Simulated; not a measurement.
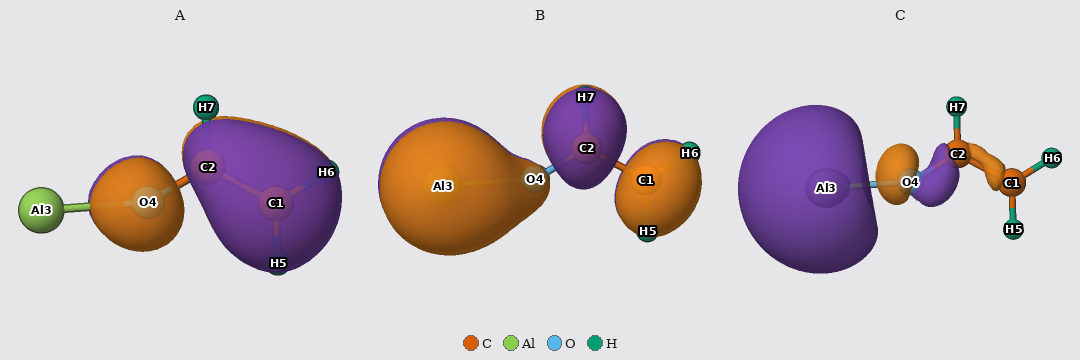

The picture shows: C2H3AlO (charge +1, doublet). Three frontier orbitals at ±0.08 Å⁻³ᐟ² (orange and purple are the two phases), in no order.

Geometry: B3LYP/6-31G*.

Theory: isolated molecule in a Gaussian basis; Kohn-Sham density functional theory, functional PBE0.

```json
{"atom": "C", "x (Å)": "-1.6351", "y (Å)": "0.2137", "z (Å)": "0.1751"}
{"atom": "C", "x (Å)": "-1.8598", "y (Å)": "-0.4138", "z (Å)": "1.4251"}
{"atom": "Al", "x (Å)": "-0.6129", "y (Å)": "-2.7844", "z (Å)": "3.0862"}
{"atom": "O", "x (Å)": "-1.1409", "y (Å)": "-1.3835", "z (Å)": "1.8137"}
{"atom": "H", "x (Å)": "-0.8351", "y (Å)": "-0.1335", "z (Å)": "-0.4726"}
{"atom": "H", "x (Å)": "-2.2598", "y (Å)": "1.0433", "z (Å)": "-0.1410"}
{"atom": "H", "x (Å)": "-2.6685", "y (Å)": "-0.0584", "z (Å)": "2.0724"}
```

> Order the three orbitals by energy and name them. All are α orbitals.

A is the HOMO−1 (α) (−13.65 eV). Its weight (Hirshfeld) is mainly on C1 (about 50 %), O4 (about 20 %) and C2 (about 20 %); it changes sign across the molecular plane (π type); π-bonding across C1–C2; π-antibonding (a node) across C2–O4. C is the HOMO (α) (−12.24 eV). Its weight (Hirshfeld) is mainly on Al3 (about 90 %) and O4 (about 5 %); it is symmetric in the molecular plane (an in-plane orbital: σ, lone-pair or in-plane π type). B is the LUMO (α) (−6.55 eV). By Hirshfeld shares it lies mainly on Al3 (about 45 %), C2 (about 25 %), C1 (about 15 %) and O4 (about 5 %); it changes sign across the molecular plane (π type); π-antibonding (a node) across C1–C2.

> What is the gap between the highest occupied and lowest empty α orbitals?

5.69 eV between the orbital energies.

The run behind this (7 atoms in its input) took 13 s on one thread of Arm Neoverse V2. Command: `dft run input.yaml --threads 1 --pin off --max-ram 2610MiB --events-out events.jsonl --progress --plain --runs-dir runs`. The host was shared, so the time is rough. The program was a development build.
